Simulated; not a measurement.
YbGe$_{2}$Rh$_{2}$: single-point calculation

YbGe$_{2}$Rh$_{2}$ (5 atoms in the cell), computed with DFT, revPBE, plane waves, PAW, no spin polarisation.

The structure was built on a prototype by a generator; it need not be a known phase. Figures and captions count atoms from 1; the log counts them from 0 in places.

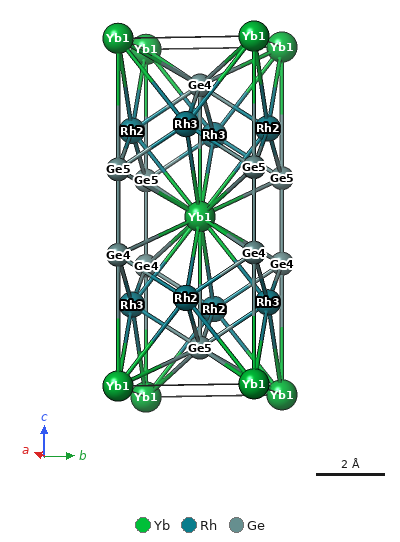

Figure 1. The structure as given in the input (ball-and-stick view of the cell 2 times as large as that of the calculation, set on its symmetry axes, seen at an oblique angle; atoms are numbered from 1 in the order of the input). An atom can appear more than once, as a periodic image.

The input:
```yaml
crystal:
  lattice:
    - [-2.0435896985, 2.0435896985, 5.1377195444]
    - [2.0435896985, -2.0435896985, 5.1377195444]
    - [2.0435896985, 2.0435896985, -5.1377195444]
  atoms:
    - { symbol: Yb, position: [0.0, 0.0, 0.0] }
    - { symbol: Rh, position: [0.75, 0.25, 0.5] }
    - { symbol: Rh, position: [0.25, 0.75, 0.5] }
    - { symbol: Ge, position: [0.3771040041, 0.3771040041, 0.0] }
    - { symbol: Ge, position: [0.6228959959, 0.6228959959, 0.0] }
basis:
  ecutwfc: 420
kpoints:
  mp_grid: { grid: [10, 10, 10] }
hamiltonian:
  xc: revpbe
scf:
  occupations: { method: gaussian, width: 0.05 }
output:
  forces: true
  eigenvalues: true
  stress: true
```

Command:
```bash
dft run input.yaml --threads 8 --pin off --max-ram 14336MiB --backend cpu --events-out ev --progress --plain --runs-dir out
```

Log:
```
basis.fft_grid_basis auto: the FFT boxes are laid along the combinations [[1, 0, 1], [0, 1, 1], [0, 0, 1]] of the cell's own vectors, 4.087, 4.087 and 5.895 Å long. The dense box has 30×30×40 points. Along the cell's own vectors, as sized, it would have 40×40×40, 1.78 times as many. Of the 16 symmetry operations that the crystal satisfies within crystal.symmetry.tolerance (time reversal apart; of a slab, those that keep its plane) the dense box along the cell's own vectors carries 16, and the one as laid loses 12 of those. basis.fft_grid_basis: typed keeps the cell's own vectors: state it where this run's energies or levels are differenced outside the engine with another run's, or held beside a run that keeps those vectors.
Engine: dft, x86_64-unknown-linux-gnu
Pseudopotentials: kind: paw
Pseudopotential: Yb, paw, valence charge 24, recommended cutoff 420 eV (normal), Yb.paw
Pseudopotential: Rh, paw, valence charge 17, recommended cutoff 420 eV (normal), Rh.paw
Pseudopotential: Ge, paw, valence charge 14, recommended cutoff 420 eV (normal), Ge.paw
Functional definition: revPBE
  parameter kappa = 1.245
  parameter beta = 0.06672455060314922
  exchange = pbe_x(kappa = kappa, mu = beta*pi^2/3)
  correlation = pbe_c(beta = beta)
Crystal: 5 atoms, lattice volume = 85.826 Å³
Basis set: ecut = 420 eV, 1677 PW (Γ), FFT grids on a1+a3, a2+a3, a3, exchange–correlation on 60×60×80 points (8 copies of the dense FFT grid, shifted against one another)
Bands: 52, of which v1, the nominal top of the filled ones, is band 43 counted from 1 (42 counted from 0)
Symmetry: 16 space group operations
Space group: I4/mmm (ITA 139), of the structure as read, at distance tolerance 4.4e-5 Å
k-points: 102 of 1000
Non-local potential: Yb, projectors of the file, l = 0: 3, l = 1: 2, l = 2: 2, l = 3: 3
Non-local potential: Rh, projectors of the file, l = 0: 3, l = 1: 2, l = 2: 2, l = 3: 1
Non-local potential: Ge, projectors of the file, l = 0: 2, l = 1: 2, l = 2: 3, l = 3: 1
PAW form: soft (Blöchl's): semilocal exchange-correlation on the pseudo side does not see the compensation charge
PAW frozen core: Yb, regenerated for the run's functional, and the local potential with it (the file was generated under x = pbe(κ = 0.804, μ = 0.2195149727645171), c = pbe(β = 0.06672455060314922))
PAW frozen core: Rh, regenerated for the run's functional, and the local potential with it (the file was generated under x = pbe(κ = 0.804, μ = 0.2195149727645171), c = pbe(β = 0.06672455060314922))
PAW frozen core: Ge, regenerated for the run's functional, and the local potential with it (the file was generated under x = pbe(κ = 0.804, μ = 0.2195149727645171), c = pbe(β = 0.06672455060314922))
PAW one-centre angular grid: Yb, 590 points (default); XC on 64 Gauss nodes
PAW one-centre angular grid: Rh, 590 points (default); XC on 64 Gauss nodes
PAW one-centre angular grid: Ge, 590 points (default); XC on 64 Gauss nodes
Initial density: superposition of atomic densities (neutral atoms: chi_scale 0, normalization atom), corrected by the library's trained network
Initial wavefunctions: pseudopotential atomic-orbital guess
Functional: x = revpbe(κ = 1.245, μ = 0.2195149727645171), c = pbe(β = 0.06672455060314922)
SCF iter   1: F=—  HF=-35222.124291 eV  |F-HF|=—  |Δ(HF+E_count)|=         —  Δρ=1.41e-2  dr2=1.79e-1  ethr=1.77e-3  ⟨swp⟩=6.0  Hψ=21063  notcnv=0  defer=18
preconditioner: auto → Kerker (q_TF=auto, 2.729 Å⁻¹)  [metal: Δε(μ)=0.013 eV  Ē_g=14.744 eV  σ=0.050 eV  W_gap=0.15  n_scr=32 (ndim 8)  ℏωp=33.1 eV  f_vac=0.000  D(μ)=1.66/eV (n_scr^D=10)]
SCF iter   2: F=—  HF=-35222.111461 eV  |F-HF|=—  |Δ(HF+E_count)|=   1.28e-2  Δρ=5.10e-3  dr2=3.00e-2  ethr=2.08e-4  ⟨swp⟩=2.0  Hψ=9424  notcnv=0  defer=154
SCF iter   3: F=—  HF=-35222.108147 eV  |F-HF|=—  |Δ(HF+E_count)|=   3.31e-3  Δρ=1.22e-3  dr2=3.27e-3  ethr=3.49e-5  ⟨swp⟩=1.4  Hψ=5564  notcnv=0  defer=154
SCF iter   4: F=—  HF=-35222.107791 eV  |F-HF|=—  |Δ(HF+E_count)|=   3.56e-4  Δρ=4.31e-4  dr2=3.41e-4  ethr=3.80e-6  ⟨swp⟩=2.0  Hψ=8096  notcnv=0  defer=154
SCF iter   5: F=—  HF=-35222.107863 eV  |F-HF|=—  |Δ(HF+E_count)|=   7.20e-5  Δρ=2.57e-4  dr2=8.52e-5  ethr=3.96e-7  ⟨swp⟩=2.0  Hψ=9210  notcnv=0  defer=154
SCF iter   6: F=—  HF=-35222.107829 eV  |F-HF|=—  |Δ(HF+E_count)|=   3.35e-5  Δρ=1.09e-4  dr2=2.46e-5  ethr=9.91e-8  ⟨swp⟩=2.0  Hψ=8837  notcnv=0  defer=154
SCF iter   7: F=—  HF=-35222.107829 eV  |F-HF|=—  |Δ(HF+E_count)|=   7.27e-7  Δρ=7.69e-5  dr2=7.50e-6  ethr=2.87e-8  ⟨swp⟩=2.0  Hψ=9187  notcnv=0  defer=154
SCF iter   8: F=—  HF=-35222.107828 eV  |F-HF|=—  |Δ(HF+E_count)|=   8.95e-7  Δρ=1.90e-5  dr2=4.15e-7  ethr=8.72e-9  ⟨swp⟩=2.3  Hψ=9134  notcnv=0  defer=154
SCF iter   9: F=—  HF=-35222.107828 eV  |F-HF|=—  |Δ(HF+E_count)|=   6.66e-8  Δρ=1.04e-5  dr2=1.03e-7  ethr=1.16e-10  ⟨swp⟩=11.2  Hψ=28422  notcnv=0
SCF iter  10: F=-35222.107828 eV  HF=-35222.107828 eV  |F-HF|=5.65e-9  |Δ(HF+E_count)|=   8.01e-9  Δρ=2.61e-6  dr2=5.68e-9  ethr=1.16e-10  ⟨swp⟩=5.2  Hψ=20702  notcnv=0
SCF 1 converged in 10 iterations: F = -35222.107828 eV  dr2 = 5.68e-9
  greatest PAW one-centre occupation: 1.000 electrons in one spin orbital (limit 2), on the Rh atom at site 2 (counted from 0), in its partial waves of l = 0
```

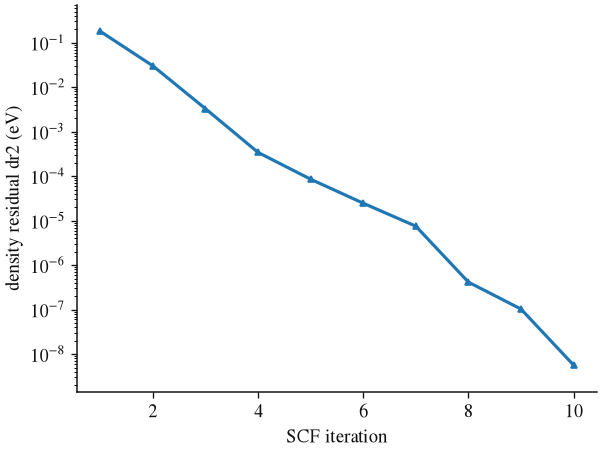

Figure 2. Convergence of the self-consistent field: density residual dr2 against the SCF iteration. The residual falls at every step.

```
SCF converged after 10 iterations
Free energy (F): -35222.107828 eV
Harris-Foulkes:  -35222.107828 eV  (|F-HF|=5.65e-9)
Internal energy: -35222.105243 eV  (E = F + TS)
E sigma→0 (E₀):  -35222.106536 eV
Entropy (-TS):   -0.002584 eV (-0.517 meV/atom)
Fermi energy:    16.796799 eV
--- Per-component energies (eV) ---
  E_band       = -280.814463
  E_kinetic    = 1737.959372
  E_local      = -13179.045195  (includes V_loc(G=0)·N_el)
  E_nonlocal   = 2089.918474
  E_hartree    = 5507.283468
  E_xc         = -765.297406
  E_vxc        = -898.125025  (∫ρ·V_xc dr)
  E_paw        = -18593.419480  (= ΣΔE_a)
  E_vpaw       = -1046.090428  (= ΣTr[D̂ρ^β])
  E_aug_tail   = 0.002389  (compensation charges beyond the density's cutoff)
  E_ewald      = -12018.992531
  E_core_change = -0.514334  (= ΣΔE_core)
  E_smearing   = -0.002584  (= −TS)
  E_closure    = -0.000000  (closes the sum)
  Σ components = -35222.107828   (vs F -35222.107828, Δ=0.00e0)
--- Forces (eV/Å), atoms counted from 1 ---
  atom   1  Yb    -0.00000000    -0.00000000     0.00000000
  atom   2  Rh     0.00000000    -0.00000000     0.00000000
  atom   3  Rh    -0.00000000    -0.00000000    -0.00000000
  atom   4  Ge     0.00000000    -0.00000000     0.28159919
  atom   5  Ge     0.00000000     0.00000000    -0.28159919
  max |Σ_I F_I| component: 1.17e-17 eV/Å
--- Stress (GPa, compression-positive) ---
        8.738651       0.000000       0.000000
        0.000000       8.738651      -0.000000
        0.000000       0.000000       7.948507
  P = ⅓ Tr σ = 8.4753 GPa (84.753 kbar)
--- Band table (eV; the first three rows and the last of 102) ---
  k-point 0: bands = ["-61.8202", "-61.7895", "-34.5959", "-29.8664", "-29.8664", "-29.6936", "-29.6904", "-29.6904", "-29.6532", "-7.7963", "-7.7444", "-7.7444", "-7.6770", "-7.6747", "-7.6664", "-7.6624", "-7.6624", "-7.6501", "-7.6164", "-6.9402", "-6.9402", "-6.8621", "5.3125", "8.3279", "10.6388", "12.1966", "12.1966", "12.3872", "13.4087", "14.4105", "14.4105", "14.8121", "15.1800", "15.6927", "16.3600", "16.3600", "16.3813", "16.3813", "16.4474", "16.5051", "16.5145", "16.5145", "16.5305", "16.8257", "17.2585", "19.4208", "19.4208", "19.8003", "20.9929", "22.0427", "23.1784", "23.5582"]
  k-point 1: bands = ["-61.8187", "-61.7909", "-34.5956", "-29.8686", "-29.8481", "-29.7096", "-29.6915", "-29.6887", "-29.6551", "-7.7963", "-7.7454", "-7.7427", "-7.6771", "-7.6741", "-7.6698", "-7.6632", "-7.6632", "-7.6507", "-7.6148", "-6.9473", "-6.9456", "-6.8617", "5.4715", "8.3650", "10.8235", "11.9240", "12.3050", "12.5581", "13.2721", "14.1885", "14.6217", "14.7812", "15.1232", "15.5121", "15.6034", "16.2482", "16.3910", "16.4104", "16.4849", "16.5024", "16.5166", "16.5216", "16.5239", "17.0324", "17.2910", "18.3978", "19.9570", "20.2573", "21.6387", "22.4211", "22.7181", "23.3259"]
  k-point 2: bands = ["-61.8148", "-61.7947", "-34.5949", "-29.8745", "-29.8002", "-29.7597", "-29.6862", "-29.6844", "-29.6598", "-7.7962", "-7.7483", "-7.7407", "-7.6772", "-7.6759", "-7.6727", "-7.6654", "-7.6650", "-7.6533", "-7.6111", "-6.9648", "-6.9598", "-6.8590", "5.8827", "8.4601", "11.1563", "11.6226", "12.6044", "12.9013", "13.1281", "13.4057", "14.5956", "14.8633", "14.9636", "15.0434", "15.1101", "15.9779", "16.4046", "16.4486", "16.4533", "16.4956", "16.5070", "16.5370", "16.5562", "16.6968", "17.5705", "17.6378", "20.6884", "21.0766", "21.7607", "22.0704", "23.3107", "23.3801"]
  k-point 101: bands = ["-61.8202", "-61.7895", "-34.5961", "-29.8664", "-29.8664", "-29.6931", "-29.6904", "-29.6904", "-29.6532", "-7.7960", "-7.7435", "-7.7435", "-7.6847", "-7.6672", "-7.6636", "-7.6636", "-7.6598", "-7.6567", "-7.6134", "-6.9389", "-6.9389", "-6.8757", "6.2288", "6.9222", "10.8184", "12.2759", "12.2759", "12.4003", "12.9919", "14.0123", "14.0123", "14.1954", "15.6915", "16.1258", "16.1258", "16.4223", "16.4604", "16.4678", "16.4678", "16.5073", "16.8057", "16.8057", "16.8256", "17.2708", "18.7603", "20.0636", "20.4180", "20.7513", "21.1662", "21.1662", "22.5451", "22.9947"]
```

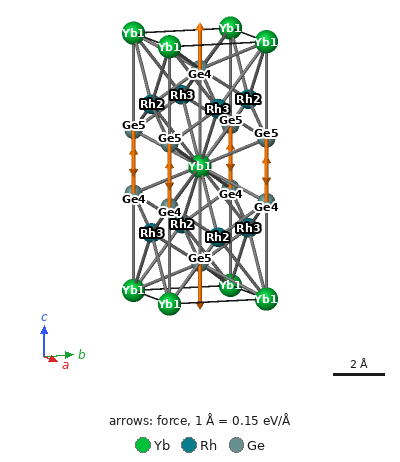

Figure 3. Forces on the atoms as orange arrows (ball-and-stick view of the cell 2 times as large as that of the calculation, set on its symmetry axes, seen slightly off an axis; atoms are numbered from 1 in the order of the input). The largest act on Ge4, Ge5 (0.28 eV/Å). The geometry is not a stationary point of this energy.

Summary:

- outcome: converged
- space group (tolerance 0.01 Å): I4/mmm (139)
- electrons treated: 86
- free energy: −35222.1078 eV
- Fermi energy: 16.797 eV
- gap on the k-point mesh: none (metallic)
- pressure: 8.48 GPa
- largest force (length of the vector): 0.282 eV/Å
- hardware: 8 threads of Intel Xeon @ 2.50GHz (Skylake/Cascade Lake), 32 GiB of memory available, shared host
- wall time: 4.5 s (CPU time 32 s)
- peak memory: 0.82 GiB

Notes:

Settings chosen away from the usual ones: hamiltonian.xc set to revpbe (from pbesol). The cell is under a pressure of 8.5 GPa at this level, so it is not at its equilibrium volume.
